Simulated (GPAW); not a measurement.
# Eigenchannels: BN in line between two Au chains

The transmission of BN in line between two Au chains is taken apart here into eigenchannels, independent ways through the junction (PBE in GPAW, DZP basis). They are numbered by size at each energy, so that one number can stand for different waves at different energies. The atoms stand where they were built, without relaxation. Spin–orbit coupling is left out. Both spins are treated alike.

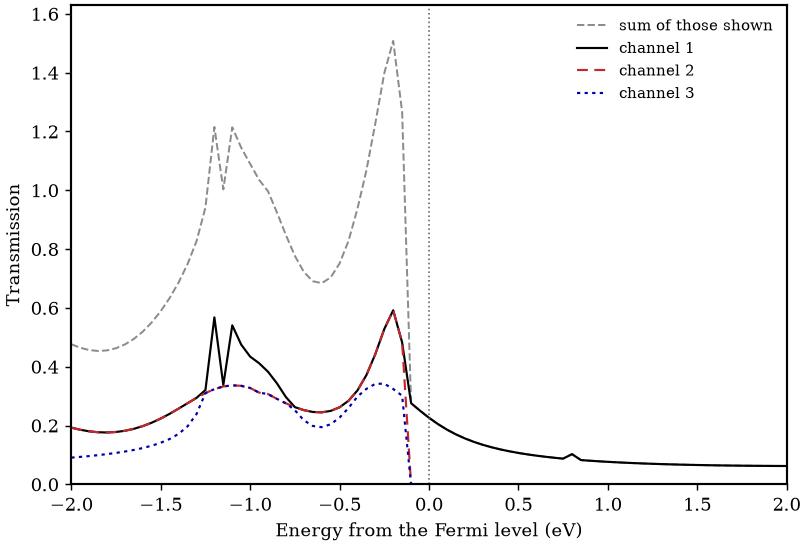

At the Fermi level channel 1, channel 2 and channel 3 pass 0.23, 0.00 and 0.00 of an electron wave for each spin; at low temperature practically all the current takes one of them. In this window channel 2 passes more than a tenth only up to −0.15 eV. The leads are straight, evenly spaced chains, which a free chain of such atoms needn't be.

Unless a measurement is named, the values are calculated.

Run time: 60 s on 2 threads of Arm Neoverse V1, shared host (GPAW, transmission, PBE, LCAO, BAu10N, 12 atoms, k-mesh 1×1×3, basis dzp, transverse mesh 1×1).
